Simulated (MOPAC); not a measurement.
Run report: C$_{3}$H$_{8}$SZn, property calculation

The run: property calculation of C$_{3}$H$_{8}$SZn, SMILES CC[S][Zn][CH3]. Method and program: PM7, closed shell, dispersion built in (MOPAC 23.2.5).

The geometry was optimised with PM7.

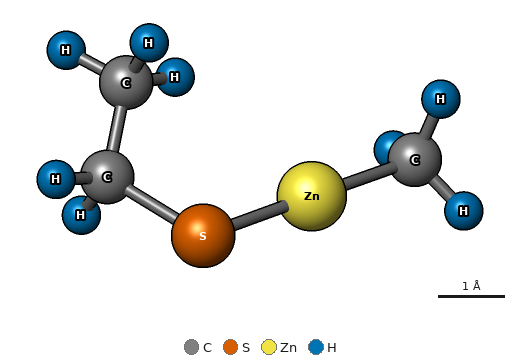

Fig. 1: The structure (ball-and-stick view, seen at a tilt). Sticks mark near contacts. Bond lengths as drawn: C–C 1.52 Å, C–H 1.08 to 1.11 Å, C–S 1.85 Å, C–Zn 1.99 Å and S–Zn 2.12 Å.

### The input (input.mop)
```
PM7 BONDS SINGLET DENSITY 1SCF DISP AUX(PRECISION=6) THREADS=1
properties of C3H8SZn
CC[S][Zn][CH3]
C      0.481061 1    -0.017658 1     1.798371 1
C      0.934501 1    -1.353442 1     1.236794 1
S      1.466131 1    -1.282323 1    -0.532742 1
Zn     0.079497 1     0.006893 1    -1.487325 1
C     -1.215259 1     1.217947 1    -2.401387 1
H      1.272797 1     0.743285 1     1.747151 1
H     -0.408684 1     0.382231 1     1.292164 1
H      0.213684 1    -0.114753 1     2.861203 1
H      0.143795 1    -2.118529 1     1.334123 1
H      1.812812 1    -1.734009 1     1.794119 1
H     -2.189891 1     1.090101 1    -1.953766 1
H     -0.879809 1     2.238007 1    -2.282125 1
H     -1.250107 1     0.957626 1    -3.449696 1
```

Launch command:
```bash
mopac input.mop
```

### Output
```
MOPAC v23.2.5
PM7 CALCULATION RESULTS

 *  PM7        - The PM7 Hamiltonian to be used
 *  SINGLET    - SPIN STATE DEFINED AS A SINGLET
 *  1SCF       - DO 1 SCF AND THEN STOP
 *  THREADS=1  - MULTI-THREADING NOT USED
 *  AUX        - OUTPUT AUXILIARY INFORMATION
 *  DENSITY    - FINAL DENSITY MATRIX TO BE PRINTED
 *  DISP       - PRINT DISPERSION AND HYDROGEN BOND ENERGIES
 *  BONDS      - FINAL BOND-ORDER MATRIX TO BE PRINTED
PM7 BONDS SINGLET DENSITY 1SCF DISP AUX(PRECISION=6) THREADS=1
 properties of C3H8SZn
 CC[S][Zn][CH3]
   ATOM   CHEMICAL          X               Y               Z
  NUMBER   SYMBOL      (ANGSTROMS)     (ANGSTROMS)     (ANGSTROMS)

     1       C          0.48106100  *  -0.01765800  *   1.79837100  *
     2       C          0.93450100  *  -1.35344200  *   1.23679400  *
     3       S          1.46613100  *  -1.28232300  *  -0.53274200  *
     4      Zn          0.07949700  *   0.00689300  *  -1.48732500  *
     5       C         -1.21525900  *   1.21794700  *  -2.40138700  *
     6       H          1.27279700  *   0.74328500  *   1.74715100  *
     7       H         -0.40868400  *   0.38223100  *   1.29216400  *
     8       H          0.21368400  *  -0.11475300  *   2.86120300  *
     9       H          0.14379500  *  -2.11852900  *   1.33412300  *
    10       H          1.81281200  *  -1.73400900  *   1.79411900  *
    11       H         -2.18989100  *   1.09010100  *  -1.95376600  *
    12       H         -0.87980900  *   2.23800700  *  -2.28212500  *
    13       H         -1.25010700  *   0.95762600  *  -3.44969600  *

          CARTESIAN COORDINATES

    NO.       ATOM           X           Y           Z

     1         C          0.4811     -0.0177      1.7984
     2         C          0.9345     -1.3534      1.2368
     3         S          1.4661     -1.2823     -0.5327
     4        Zn          0.0795      0.0069     -1.4873
     5         C         -1.2153      1.2179     -2.4014
     6         H          1.2728      0.7433      1.7472
     7         H         -0.4087      0.3822      1.2922
     8         H          0.2137     -0.1148      2.8612
     9         H          0.1438     -2.1185      1.3341
    10         H          1.8128     -1.7340      1.7941
    11         H         -2.1899      1.0901     -1.9538
    12         H         -0.8798      2.2380     -2.2821
    13         H         -1.2501      0.9576     -3.4497

           Empirical Formula: C3 H8 S Zn  =    13 atoms

      MOLECULAR POINT GROUP   :   C1

 SINGLET STATE CALCULATION

      RHF CALCULATION, NO. OF DOUBLY OCCUPIED LEVELS = 14

 -------------------------------------------------------------------------------
 PM7 BONDS SINGLET DENSITY 1SCF DISP AUX(PRECISION=6) THREADS=1
 properties of C3H8SZn
 CC[S][Zn][CH3]

     1SCF WAS SPECIFIED, SO BFGS WAS NOT USED
     SCF FIELD WAS ACHIEVED

                              PM7 CALCULATION

          FINAL HEAT OF FORMATION =         -8.05358 KCAL/MOL =     -33.69620 KJ/MOL

          TOTAL ENERGY            =     -15718.86416 KCAL/MOL = ELECTRONIC ENERGY + CORE-CORE REPULSION
          ENERGY OF ATOMS         =      15711.44286 KCAL/MOL
                              SUM =         -7.42130 KCAL/MOL
          DISPERSION ENERGY       =         -0.63229 KCAL/MOL
                              SUM =         -8.05358 KCAL/MOL = FINAL HEAT OF FORMATION

          TOTAL ENERGY            =       -681.63446 EV
          ELECTRONIC ENERGY       =      -2374.66752 EV
          CORE-CORE REPULSION     =       1693.03305 EV
          COSMO AREA              =        146.27 SQUARE ANGSTROMS
          COSMO VOLUME            =        130.24 CUBIC ANGSTROMS

          IONIZATION POTENTIAL    =          8.408133 EV
          HOMO LUMO ENERGIES (EV) =         -8.408  0.083
          NO. OF FILLED LEVELS    =         14
          MOLECULAR WEIGHT        =        141.5362         POINT GROUP:  C1

          MOLECULAR DIMENSIONS (Angstroms)

            Atom       Atom       Distance
            H    13    H    10     6.64259
            H     8    S     3     3.43485
            H     9    H     6     2.87892

          SCF CALCULATIONS        =          1

          WALL-CLOCK TIME         =      0.020 SECONDS
          COMPUTATION TIME        =      0.017 SECONDS

   ATOM   CHEMICAL          X               Y               Z
  NUMBER   SYMBOL      (ANGSTROMS)     (ANGSTROMS)     (ANGSTROMS)

     1       C          0.48106100  *  -0.01765800  *   1.79837100  *
     2       C          0.93450100  *  -1.35344200  *   1.23679400  *
     3       S          1.46613100  *  -1.28232300  *  -0.53274200  *
     4      Zn          0.07949700  *   0.00689300  *  -1.48732500  *
     5       C         -1.21525900  *   1.21794700  *  -2.40138700  *
     6       H          1.27279700  *   0.74328500  *   1.74715100  *
     7       H         -0.40868400  *   0.38223100  *   1.29216400  *
     8       H          0.21368400  *  -0.11475300  *   2.86120300  *
     9       H          0.14379500  *  -2.11852900  *   1.33412300  *
    10       H          1.81281200  *  -1.73400900  *   1.79411900  *
    11       H         -2.18989100  *   1.09010100  *  -1.95376600  *
    12       H         -0.87980900  *   2.23800700  *  -2.28212500  *
    13       H         -1.25010700  *   0.95762600  *  -3.44969600  *

                             CARTESIAN COORDINATES

   1    C        0.481061000    -0.017658000     1.798371000
   2    C        0.934501000    -1.353442000     1.236794000
   3    S        1.466131000    -1.282323000    -0.532742000
   4   Zn        0.079497000     0.006893000    -1.487325000
   5    C       -1.215259000     1.217947000    -2.401387000
   6    H        1.272797000     0.743285000     1.747151000
   7    H       -0.408684000     0.382231000     1.292164000
   8    H        0.213684000    -0.114753000     2.861203000
   9    H        0.143795000    -2.118529000     1.334123000
  10    H        1.812812000    -1.734009000     1.794119000
  11    H       -2.189891000     1.090101000    -1.953766000
  12    H       -0.879809000     2.238007000    -2.282125000
  13    H       -1.250107000     0.957626000    -3.449696000

           Empirical Formula: C3 H8 S Zn  =    13 atoms

      MOLECULAR POINT GROUP   :   C1

                  EIGENVALUES
 -29.20121 -25.13918 -23.54560 -20.52338 -15.75145 -14.66137 -13.71103 -13.27940
 -13.26512 -12.55338 -12.29821 -10.67988  -8.76306  -8.40813   0.08341   0.65189
   0.83601   0.85680   0.92136   2.03877   2.82703   2.86799   3.04832   3.99002
   4.16759   5.19647   5.35561   5.73239   6.22623   6.47441   6.48043   6.60804
   7.97792

              NET ATOMIC CHARGES AND DIPOLE CONTRIBUTIONS

  ATOM NO.   TYPE          CHARGE      No. of ELECS.   s-Pop       p-Pop       d-Pop
    1          C          -0.443701        4.4437     1.05359     3.39011
    2          C          -0.248348        4.2483     1.07366     3.17469
    3          S          -0.488669        6.4887     1.88245     4.51740     0.08882
    4         Zn           0.743488        1.2565     0.91388     0.34263
    5          C          -0.760990        4.7610     1.01487     3.74612
    6          H           0.155196        0.8448     0.84480
    7          H           0.139566        0.8604     0.86043
    8          H           0.150636        0.8494     0.84936
    9          H           0.145500        0.8545     0.85450
   10          H           0.157806        0.8422     0.84219
   11          H           0.148482        0.8515     0.85152
   12          H           0.149714        0.8503     0.85029
   13          H           0.151319        0.8487     0.84868
 DIPOLE           X         Y         Z       TOTAL
 POINT-CHG.    -1.654     1.250     0.398     2.111
 HYBRID        -0.222     0.138     0.452     0.522
 SUM           -1.877     1.388     0.850     2.484

                     DENSITY MATRIX IS

               S  C  1   PX  C  1   PY  C  1   PZ  C  1    S  C  2   PX  C  2
 ------------------------------------------------------------------------------
  S  C    1   1.053586
 PX  C    1  -0.006484   1.158708
 PY  C    1   0.031467   0.045998   1.074964
 PZ  C    1   0.010928   0.010078  -0.044545   1.156442
  S  C    2   0.221638   0.138289  -0.393622  -0.187338   1.073661
 PX  C    2  -0.131354   0.007316   0.211374   0.083122  -0.001313   1.149453
 PY  C    2   0.397255   0.215718  -0.558145  -0.278770  -0.048056   0.030502
 PZ  C    2   0.148028   0.078101  -0.251648   0.002151   0.029027   0.067611
  S  S    3  -0.004901   0.005614  -0.018345   0.021571   0.081436   0.054407
 PX  S    3   0.024372  -0.021049   0.008980  -0.040347  -0.131687  -0.031528
 PY  S    3  -0.053769   0.001243   0.027147   0.033400   0.005488  -0.004016
 PZ  S    3   0.001705  -0.024791   0.017956   0.028244   0.414274   0.211695
 X2  S    3   0.001600   0.001573  -0.005059   0.000587   0.006431  -0.004652
 XZ  S    3  -0.000887  -0.000319   0.002161  -0.003842  -0.039808   0.036156
 Z2  S    3  -0.006970  -0.006861   0.006182   0.009417   0.063895   0.070260
 YZ  S    3   0.020448   0.012622  -0.034848  -0.020430  -0.003435  -0.004079
 XY  S    3   0.004229   0.000199   0.001877  -0.001373  -0.001032  -0.015130
  S Zn    4   0.013515  -0.017072   0.025466  -0.050556   0.021398  -0.008196
 PX Zn    4  -0.007073   0.000175   0.013159   0.000299  -0.011467  -0.004088
 PY Zn    4   0.004158   0.000430  -0.003230  -0.000294   0.004673   0.000507
 PZ Zn    4   0.011717  -0.017957   0.015696  -0.020276   0.017899   0.001866
  S  C    5  -0.012658   0.013341  -0.014053   0.019219  -0.003196   0.007237
 PX  C    5  -0.015739   0.014513  -0.014785   0.018664  -0.000056   0.011173
 PY  C    5   0.015049  -0.014137   0.013564  -0.017797   0.000406  -0.010348
 PZ  C    5  -0.012909   0.012443  -0.011293   0.014686  -0.001550   0.007487
  S  H    6   0.500209   0.627576   0.566219  -0.059340   0.009738  -0.009819
  S  H    7   0.499756  -0.681247   0.280247  -0.415338   0.006180   0.015644
  S  H    8   0.494682  -0.200174  -0.104834   0.817787  -0.005596  -0.009095
  S  H    9  -0.000940   0.007352   0.010280   0.000254   0.518740  -0.618820
  S  H   10   0.000075  -0.002295  -0.003174  -0.004355   0.511449   0.681305
  S  H   11  -0.002542   0.001781  -0.001080   0.003666  -0.002583   0.000576
  S  H   12  -0.002056   0.001391  -0.001283   0.003331  -0.001918   0.000917
  S  H   13  -0.000925  -0.000206  -0.000270   0.002272  -0.000927   0.001167

              PY  C  2   PZ  C  2    S  S  3   PX  S  3   PY  S  3   PZ  S  3
 ------------------------------------------------------------------------------
 PY  C    2   1.041586
 PZ  C    2  -0.028902   0.983649
  S  S    3   0.016664  -0.197219   1.882447
 PX  S    3  -0.031115   0.290535   0.189836   1.661428
 PY  S    3   0.071588  -0.004686  -0.113601   0.200317   1.798413
 PZ  S    3   0.081927  -0.752011  -0.112915   0.153627   0.116595   1.057557
 X2  S    3   0.005903  -0.022340  -0.007471  -0.069871  -0.054509   0.002142
 XZ  S    3  -0.013222   0.123668   0.011373  -0.065522  -0.003543  -0.152424
 Z2  S    3   0.021539  -0.140868  -0.032853  -0.070362  -0.023963   0.168668
 YZ  S    3   0.055175  -0.007864   0.009155   0.033881  -0.093914   0.016944
 XY  S    3  -0.009747  -0.005081   0.020020   0.093838  -0.091487   0.024862
  S Zn    4   0.004117   0.009763   0.243550  -0.420373   0.379302  -0.250321
 PX Zn    4  -0.008718   0.050043   0.128383  -0.144218   0.241383  -0.113414
 PY Zn    4   0.005685  -0.033997  -0.114562   0.256619  -0.087418   0.129371
 PZ Zn    4   0.005910  -0.013144   0.069684  -0.160618   0.163830  -0.035681
  S  C    5   0.000295  -0.018191  -0.065896   0.122633  -0.105169   0.051142
 PX  C    5   0.000284  -0.026820  -0.061530   0.098466  -0.083403   0.024683
 PY  C    5  -0.000357   0.024463   0.057399  -0.095564   0.074120  -0.024128
 PZ  C    5  -0.000259  -0.016380  -0.042631   0.070790  -0.058788   0.017655
  S  H    6   0.004034  -0.005484  -0.004945   0.017355  -0.003196  -0.017251
  S  H    7   0.000126  -0.001212  -0.017572   0.019770  -0.014872  -0.014644
  S  H    8   0.007954   0.023872   0.021983  -0.041703   0.022638   0.073129
  S  H    9  -0.560767   0.049166   0.000291   0.034798   0.022522   0.002604
  S  H   10  -0.262705   0.410719  -0.007360  -0.012294  -0.007234   0.005390
  S  H   11  -0.001128   0.003212  -0.009830   0.012802  -0.008721   0.008197
  S  H   12  -0.000952   0.001834  -0.010450   0.008563  -0.013505   0.007248
  S  H   13  -0.000498  -0.000005  -0.011261   0.011619  -0.008813   0.008696

              X2  S  3   XZ  S  3   Z2  S  3   YZ  S  3   XY  S  3    S Zn  4
 ------------------------------------------------------------------------------
 X2  S    3   0.004367
 XZ  S    3   0.000467   0.027986
 Z2  S    3   0.005098  -0.020691   0.034403
 YZ  S    3   0.001734  -0.005140   0.002978   0.009915
 XY  S    3  -0.000922  -0.008337   0.000208   0.007874   0.012153
  S Zn    4   0.003387   0.042669  -0.015396  -0.034559  -0.047584   0.913880
 PX Zn    4  -0.002361   0.027367  -0.019726  -0.021538  -0.027363  -0.038033
 PY Zn    4  -0.006161  -0.030985   0.012980   0.015540   0.025488   0.033509
 PZ Zn    4   0.001390   0.014449  -0.003228  -0.015105  -0.021664  -0.021120
  S  C    5  -0.001277  -0.016374   0.008542   0.011613   0.016852   0.376100
 PX  C    5  -0.001797  -0.018208   0.013071   0.010842   0.017369   0.393686
 PY  C    5   0.000650   0.016753  -0.011880  -0.010498  -0.016365  -0.368638
 PZ  C    5  -0.000910  -0.012846   0.007351   0.008458   0.011944   0.278480
  S  H    6  -0.001623  -0.000283  -0.008948  -0.002005   0.003870   0.019617
  S  H    7  -0.002192   0.009910  -0.002435  -0.002695  -0.000745   0.080860
  S  H    8   0.002262  -0.009668   0.013857  -0.005090  -0.001224  -0.011246
  S  H    9  -0.002077  -0.025906  -0.028998  -0.029288   0.012257   0.021127
  S  H   10  -0.007946   0.054486   0.013844  -0.022155  -0.012694   0.037756
  S  H   11   0.000272  -0.000169  -0.001421   0.000941   0.000489   0.077394
  S  H   12  -0.000491  -0.000386  -0.000614   0.000582   0.000510   0.078206
  S  H   13   0.000030  -0.000310   0.000611   0.000227   0.000869   0.079056

              PX Zn  4   PY Zn  4   PZ Zn  4    S  C  5   PX  C  5   PY  C  5
 ------------------------------------------------------------------------------
 PX Zn    4   0.139896
 PY Zn    4  -0.119825   0.126863
 PZ Zn    4   0.094914  -0.087654   0.075873
  S  C    5  -0.167471   0.157110  -0.120593   1.014872
 PX  C    5  -0.152243   0.206599  -0.158393   0.022671   1.264114
 PY  C    5   0.206618  -0.125184   0.148358  -0.021128  -0.078017   1.255567
 PZ  C    5  -0.156628   0.146668  -0.043497   0.016031   0.059814  -0.055471
  S  H    6   0.003871   0.001557   0.003984  -0.004804  -0.004205   0.003845
  S  H    7   0.000913  -0.000532   0.027560  -0.015922  -0.010229   0.009348
  S  H    8  -0.005169   0.003181  -0.004176   0.009309   0.011879  -0.011000
  S  H    9   0.006038   0.002370   0.003187  -0.003790  -0.002263   0.001783
  S  H   10   0.019225  -0.019746   0.010643  -0.007793  -0.003017   0.002881
  S  H   11  -0.051504   0.001194   0.015191   0.501881  -0.761420  -0.101504
  S  H   12   0.007472   0.053257  -0.000048   0.501510   0.263763   0.797106
  S  H   13  -0.009269  -0.004449  -0.053253   0.500884  -0.026034  -0.204835

              PZ  C  5    S  H  6    S  H  7    S  H  8    S  H  9    S  H 10
 ------------------------------------------------------------------------------
 PZ  C    5   1.226438
  S  H    6  -0.003014   0.844804
  S  H    7  -0.005698   0.027020   0.860434
  S  H    8   0.008349   0.038203   0.036917   0.849364
  S  H    9  -0.001545   0.062346  -0.014352  -0.009884   0.854500
  S  H   10  -0.002126  -0.013909   0.063056  -0.009697   0.028196   0.842194
  S  H   11   0.352119  -0.001059  -0.002508   0.000505  -0.000959  -0.000552
  S  H   12   0.094732  -0.001035  -0.003463   0.000659  -0.001432  -0.000530
  S  H   13  -0.819283  -0.001024  -0.004094   0.000588  -0.001108  -0.000645

               S  H 11    S  H 12    S  H 13
 ------------------------------------------
  S  H   11   0.851518
  S  H   12   0.036351   0.850286
  S  H   13   0.036922   0.036855   0.848681

          ATOMIC ORBITAL ELECTRON POPULATIONS

     Atom    s        px        py        pz      x^2-y^2     xz        z^2       yz        xy
    1  C   1.05359   1.15871   1.07496   1.15644
    2  C   1.07366   1.14945   1.04159   0.98365
    3  S   1.88245   1.66143   1.79841   1.05756   0.00437   0.02799   0.03440   0.00992   0.01215
    4 Zn   0.91388   0.13990   0.12686   0.07587
    5  C   1.01487   1.26411   1.25557   1.22644
    6  H   0.84480
    7  H   0.86043
    8  H   0.84936
    9  H   0.85450
   10  H   0.84219
   11  H   0.85152
   12  H   0.85029
   13  H   0.84868

          BONDING CONTRIBUTION OF EACH M.O.

  1.5529  1.7823  1.7079  1.8029  1.8456  1.8157  1.9506  1.9110  1.9088  1.8023
  1.8381  1.5894  1.2507  0.1393 -0.3602 -0.0697 -0.0164 -0.0309 -0.0031 -1.5333
 -0.2527 -0.0550 -1.1475 -1.8933 -1.9829 -1.9439 -1.9671 -1.9904 -1.9412 -1.9702
 -1.9694 -1.9119 -1.8582

            (VALENCIES)   BOND ORDERS

     1  C     (3.931)     2  C 1.012     6  H 0.968     7  H 0.965     8  H 0.965     3  S 0.013

     2  C     (3.951)     1  C 1.012     3  S 0.998     9  H 0.969    10  H 0.963

     3  S     (1.841)     2  C 0.998     4 Zn 0.724     5  C 0.086     1  C 0.013

     4 Zn     (1.568)     5  C 0.796     3  S 0.724

     5  C     (3.786)    11  H 0.966    12  H 0.965    13  H 0.965     4 Zn 0.796     3  S 0.086

     6  H     (0.976)     1  C 0.968

     7  H     (0.981)     1  C 0.965

     8  H     (0.977)     1  C 0.965

     9  H     (0.979)     2  C 0.969

    10  H     (0.975)     2  C 0.963

    11  H     (0.978)     5  C 0.966

    12  H     (0.978)     5  C 0.965

    13  H     (0.977)     5  C 0.965

 *                    *
 * JOB ENDED NORMALLY *
 *                    *

 TOTAL JOB TIME:             0.03 SECONDS

 == MOPAC DONE ==
```

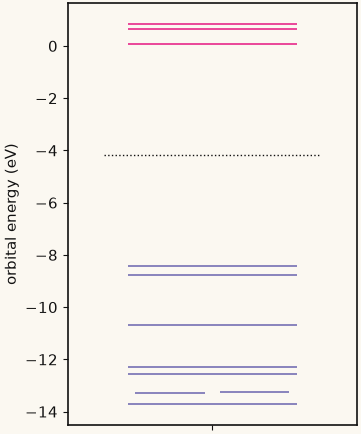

Fig. 2: Orbital energies near the frontier; the dotted line parts filled from empty levels, and levels within 0.02 eV of each other stand side by side. Highest filled −8.41 eV, lowest empty 0.08 eV, 8.49 eV apart.

### Summary

```tsv
quantity	value
outcome	converged
total energy	−25.049604 hartree
dispersion energy	−0.001008 hartree
heat of formation	−8.05 kcal/mol
basis functions	33
HOMO	−8.41 eV
LUMO	0.08 eV
dipole moment	2.48 D
hardware	1 thread of Arm Neoverse N1, 98 GiB of memory available, shared host
peak memory	0.071 GiB
```

MOPAC's energies along a path are heats of formation.
